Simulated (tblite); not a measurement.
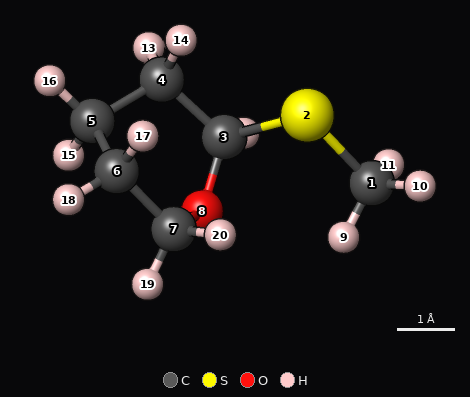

**Figure 1.** The structure as given in the input (ball-and-stick view, seen at a tilt; atoms are numbered from 1 in the order of the input). Bond lengths as drawn: C–C 1.53 to 1.54 Å, C–H 1.08 to 1.10 Å, C–O 1.39 to 1.42 Å and C–S 1.81 to 1.86 Å.

## Saddle-point search, with input and output: C$_{6}$H$_{12}$OS

- system: C$_{6}$H$_{12}$OS
- method: GFN2-xTB saddle search (eigenvector following) and harmonic vibrations, gas phase (tblite 0.8.0)

## Input file
```
{"job": {"xc": "GFN2-xTB", "basis": "xTB", "kind": "saddle"}, "charge": 0, "multiplicity": 1}
C      2.889696    -1.007610     0.013600
S      1.769140     0.068271     0.947986
C      0.635037     0.540947    -0.444084
C     -0.352931     1.609290     0.052817
C     -1.778076     1.085936    -0.100628
C     -1.849340    -0.276795     0.580331
C     -0.887561    -1.241462    -0.132006
O      0.027954    -0.578836    -0.989084
H      2.294167    -1.701310    -0.573315
H      3.495168    -1.544095     0.736170
H      3.520150    -0.400466    -0.631191
H      1.286392     0.925347    -1.234213
H     -0.216369     2.530488    -0.513981
H     -0.157741     1.823954     1.105098
H     -2.021320     0.982555    -1.160253
H     -2.486372     1.780163     0.351956
H     -1.550870    -0.160750     1.624323
H     -2.863375    -0.675366     0.554518
H     -1.423636    -1.925534    -0.793650
H     -0.330114    -1.834726     0.605606
```

The first line tells a small driver script what to run in tblite; the rest is the geometry in Å.

Machine: 1 CPU thread, shared host.

Command:
```bash
OMP_NUM_THREADS=1 python <driver script> task.json out
```

## The program's output
```
step      E/eV     max force
  0    -715.15974   0.0359
  1    -715.16054   0.0292
  2    -715.16057   0.0040
lowest wavenumbers (cm-1): -49.6 68.0 123.5 160.2 176.3 267.6
```

## Trajectory as extended XYZ (Å, eV, eV/Å), 3 frames, from step=0 to step=2
```
20
Properties=species:S:1:pos:R:3:forces:R:3 step=0 energy=-715.15974
C     2.8897   -1.0076    0.0136   -0.0020   0.0030   0.0070
S     1.7691    0.0683    0.9480   -0.0010   0.0060  -0.0010
C     0.6350    0.5409   -0.4441    0.0020  -0.0140   0.0330
C    -0.3529    1.6093    0.0528   -0.0060   0.0150  -0.0280
C    -1.7781    1.0859   -0.1006   -0.0010  -0.0160   0.0180
C    -1.8493   -0.2768    0.5803   -0.0020  -0.0060  -0.0030
C    -0.8876   -1.2415   -0.1320   -0.0070  -0.0060   0.0060
O     0.0280   -0.5788   -0.9891   -0.0080   0.0090  -0.0110
H     2.2942   -1.7013   -0.5733    0.0050   0.0090  -0.0030
H     3.4952   -1.5441    0.7362    0.0050   0.0010  -0.0030
H     3.5202   -0.4005   -0.6312   -0.0020  -0.0050   0.0040
H     1.2864    0.9253   -1.2342    0.0030  -0.0030  -0.0100
H    -0.2164    2.5305   -0.5140    0.0010   0.0040   0.0000
H    -0.1577    1.8240    1.1051    0.0230   0.0010   0.0010
H    -2.0213    0.9826   -1.1603   -0.0090  -0.0070   0.0050
H    -2.4864    1.7802    0.3520    0.0150   0.0010  -0.0010
H    -1.5509   -0.1608    1.6243   -0.0220  -0.0090  -0.0110
H    -2.8634   -0.6754    0.5545    0.0090  -0.0010  -0.0010
H    -1.4236   -1.9255   -0.7936   -0.0050   0.0120  -0.0030
H    -0.3301   -1.8347    0.6056    0.0000   0.0070   0.0010
20
Properties=species:S:1:pos:R:3:forces:R:3 step=1 energy=-715.16054
C     2.9155   -0.9937   -0.0039   -0.0010   0.0020  -0.0030
S     1.7804    0.0559    0.9430    0.0030  -0.0040  -0.0050
C     0.6340    0.5228   -0.4403    0.0000   0.0000  -0.0020
C    -0.3444    1.5972    0.0612   -0.0030   0.0000  -0.0010
C    -1.7754    1.0922   -0.1028    0.0010  -0.0050   0.0090
C    -1.8803   -0.2723    0.5707   -0.0050  -0.0060   0.0090
C    -0.9006   -1.2449   -0.1084   -0.0060  -0.0040   0.0060
O     0.0154   -0.5959   -0.9750   -0.0010   0.0000   0.0060
H     2.3284   -1.6796   -0.6082    0.0030   0.0050   0.0040
H     3.5212   -1.5400    0.7112   -0.0010   0.0020  -0.0020
H     3.5459   -0.3698   -0.6329   -0.0050  -0.0050   0.0050
H     1.2787    0.8997   -1.2400   -0.0020  -0.0010   0.0020
H    -0.1957    2.5224   -0.4962   -0.0010  -0.0030   0.0010
H    -0.1480    1.7999    1.1160   -0.0010   0.0000  -0.0020
H    -2.0133    0.9963   -1.1644    0.0010  -0.0010   0.0020
H    -2.4751    1.7969    0.3467    0.0020  -0.0020  -0.0010
H    -1.6239   -0.1641    1.6269   -0.0080  -0.0020  -0.0280
H    -2.8974   -0.6604    0.5040    0.0260   0.0080   0.0010
H    -1.4234   -1.9512   -0.7572    0.0040   0.0080   0.0100
H    -0.3420   -1.8113    0.6497   -0.0080   0.0090  -0.0110
20
Properties=species:S:1:pos:R:3:forces:R:3 step=2 energy=-715.16057
C     2.9154   -0.9931   -0.0018    0.0000   0.0010  -0.0010
S     1.7776    0.0540    0.9441    0.0010  -0.0010  -0.0010
C     0.6336    0.5221   -0.4407    0.0000   0.0000   0.0000
C    -0.3445    1.5974    0.0593    0.0000   0.0000   0.0000
C    -1.7756    1.0919   -0.1013    0.0000   0.0000   0.0000
C    -1.8783   -0.2725    0.5717    0.0010   0.0010  -0.0010
C    -0.9019   -1.2450   -0.1108    0.0010   0.0010  -0.0010
O     0.0149   -0.5959   -0.9764    0.0000   0.0000  -0.0010
H     2.3303   -1.6794   -0.6075    0.0010   0.0010   0.0010
H     3.5209   -1.5390    0.7136    0.0000   0.0000   0.0000
H     3.5457   -0.3679   -0.6293   -0.0010  -0.0010   0.0010
H     1.2799    0.8985   -1.2393    0.0000   0.0000   0.0000
H    -0.1968    2.5210   -0.5008    0.0000   0.0010  -0.0010
H    -0.1467    1.8030    1.1131    0.0000   0.0000   0.0010
H    -2.0158    0.9960   -1.1624    0.0000   0.0000   0.0000
H    -2.4743    1.7963    0.3499    0.0000   0.0000   0.0000
H    -1.6181   -0.1646    1.6260    0.0000   0.0000   0.0040
H    -2.8946   -0.6605    0.5086   -0.0030   0.0000  -0.0010
H    -1.4273   -1.9478   -0.7606   -0.0010  -0.0020  -0.0020
H    -0.3443   -1.8147    0.6446    0.0020  -0.0010   0.0020
```

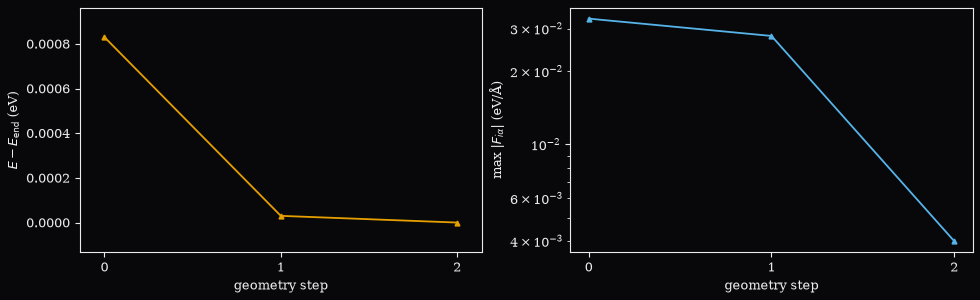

**Figure 2.** Progress of the saddle-point search, step by step (steps are counted from 0).

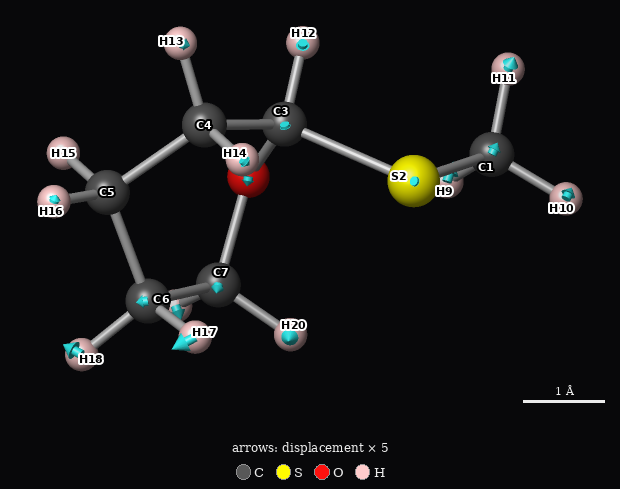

**Figure 3.** The starting structure with the displacements as teal arrows, magnified 5 times (ball-and-stick view, seen at a tilt). The two geometries are laid on each other by the best rigid fit. The atom that moves furthest after the best rigid fit is H17 (0.067 Å). By element the largest moves are H 0.067 Å, C 0.033 Å, O 0.025 Å, S 0.017 Å. After 2 geometry steps the energy has fallen by 0.001 eV. Largest force component: 0.033 eV/Å at the start, 0.004 eV/Å at the end. (Atoms are counted from 1 in the order of the input.)

## Summary

| quantity | value |
| --- | --- |
| outcome | converged |
| total energy | −715.1606 eV |
| point group | C1 |
| wall time | 4.8 s |
| peak memory | 0.2 GiB |

Hardware used: one thread of Arm Neoverse N1. The machine was shared with other jobs.
